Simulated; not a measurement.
ClH$_{2}$NSi···CH$_{4}$

```yaml
atoms:
  - { symbol: Si, position_ang: [-1.5567, -0.5050, -0.4535] }
  - { symbol: C, position_ang: [1.6931, 0.5779, 0.0881] }
  - { symbol: N, position_ang: [-2.2584, 0.0696, 0.8367] }
  - { symbol: H, position_ang: [0.9070, 0.8413, 0.7968] }
  - { symbol: H, position_ang: [-1.3341, 0.3587, -1.6184] }
  - { symbol: Cl, position_ang: [-0.8725, -2.3734, -0.8902] }
  - { symbol: H, position_ang: [1.5240, 1.0937, -0.8573] }
  - { symbol: H, position_ang: [1.7029, -0.5001, -0.0772] }
  - { symbol: H, position_ang: [2.6570, 0.8829, 0.4950] }
  - { symbol: H, position_ang: [-2.4622, -0.4458, 1.6799] }
```

The product side of a reaction path; geometry: PBE0-D4/def2-TZVP.

Method: RKS PBE0-D4/def2-TZVPP.

Q: Predict the electron density and electron localisation function between the atoms.

A: Si–N (1.58 Å): the density is about 1.4 e/Å³ at the midpoint; the ELF peaks at about 0.85 between the atoms, as expected for a short, strongly polar bond.
Si–Cl (2.04 Å): the density is about 0.93 e/Å³ at the midpoint; the ELF peaks at about 0.85 between the atoms; a shared but strongly polarised pair.
N–H (1.01 Å): the density is about 2.9 e/Å³ at the midpoint; the ELF climbs to about 1 towards the hydrogen, as it does in any bond to H; a covalent bond by its length.
Si–H (1.47 Å): the density is about 0.85 e/Å³ at the midpoint; the ELF climbs to about 1 towards the hydrogen.

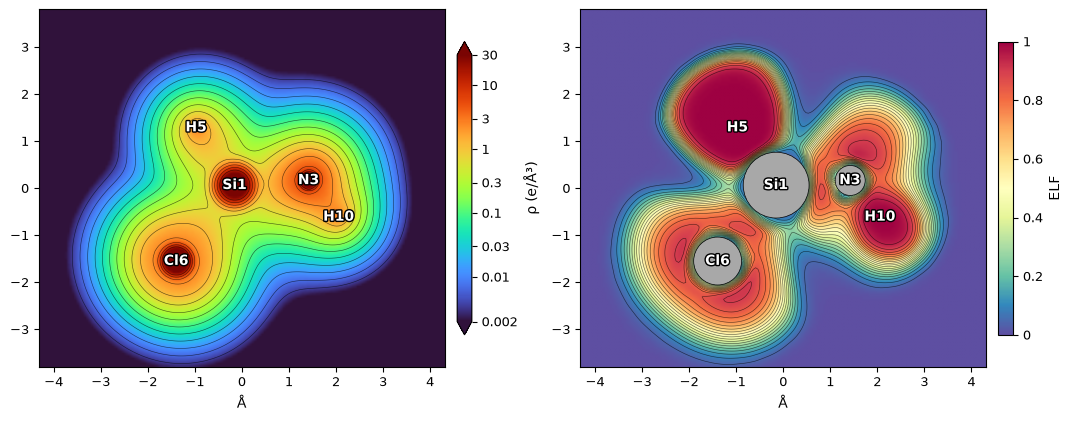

Computed electron density and electron localisation function on the plane of atoms Si1, N3 and H10, in this order. Grey discs cover the atomic cores in the ELF map. 

Time and hardware: the PBE0-D4/def2-TZVPP run behind this (10 atoms in its input) took 2.7 s of wall time on 4 threads of Arm Neoverse V1. Launch command: `dft run in.yaml --threads 4 --pin off --events-out ev --progress --plain --max-ram 9574MiB`. The host was shared, and the program was a development build.
